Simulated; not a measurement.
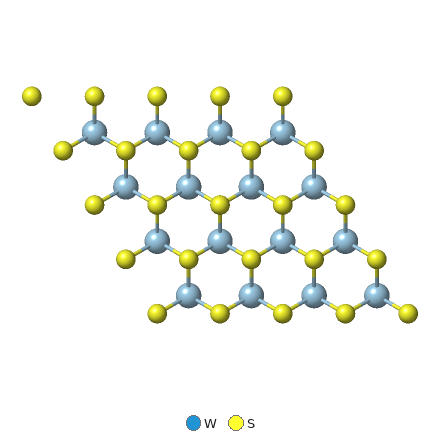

The system is W on a two-dimensional sheet of WS₂ of the 1H type (12 atoms of substrate and one adsorbate in a 2 × 2 cell); the picture shows it without the atoms that are moved over the map. W is moved over the surface cell; relaxed at each place: the height of the adsorbate's atoms; substrate rigid; the origin of the map has the adsorbate above S5. Places are given modulo a cell vector. The map is drawn in real space over the plane of the surface. Grid: 6 × 6 points; 10 points were computed and 26 follow by symmetry. Places are given in fractions of the 1 × 1 surface cell. Energies are in eV, from the lowest grid point. Energies and slopes of some neighbouring points disagree (a jump in structure or state, or too coarse a mesh). The magnetic moment jumps between some neighbouring points. Method: DFT PBE+D3(BJ), scalar-relativistic, plane waves, PAW. Settings: cutoff 420 eV, k-mesh 6×6×1, gaussian smearing 0.05 eV, spin-polarised.

Range: position of W13 along the first surface vector from 0.000 to 0.833; position of W13 along the second surface vector from 0.000 to 0.833.

What will the energy surface look like?

The lowest grid point is at a threefold hollow over a second-layer W atom, (4/6, 2/6) of the cell vectors. The highest grid point, the top site over a surface S atom, (0/6, 0/6) of the cell vectors, lies 0.76 eV above the lowest. At the lowest point the adsorbate has 3 S at 2.28 Å as nearest neighbours, at the highest 1 S at 2.45 Å. Its relaxed height above the top atom is 1.37 Å at the lowest and 2.45 Å at the highest point.

```tsv
second ↓, first →	0/6	1/6	2/6	3/6	4/6	5/6
5/6	0.75	0.70	0.57	0.57	0.70	0.75
4/6	0.66	0.57	0.46	0.57	0.66	0.68
3/6	0.49	0.57	0.57	0.49	0.47	0.47
2/6	0.66	0.70	0.66	0.47	0.00	0.47
1/6	0.75	0.75	0.68	0.47	0.47	0.68
0/6	0.76	0.75	0.66	0.49	0.66	0.75
```

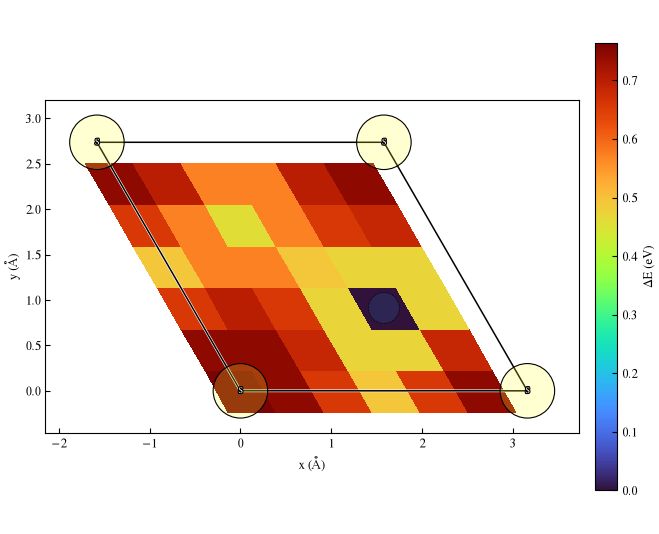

Drawn: one coloured cell a grid point, labelled circles for the atoms of the top layer and small ones for the second layer, the outline of one cell of the plane.

Time for the 10 points that were run: 39 min on 4 threads of Arm Neoverse N1 (shared host).

PAW datasets: the set soft_1.
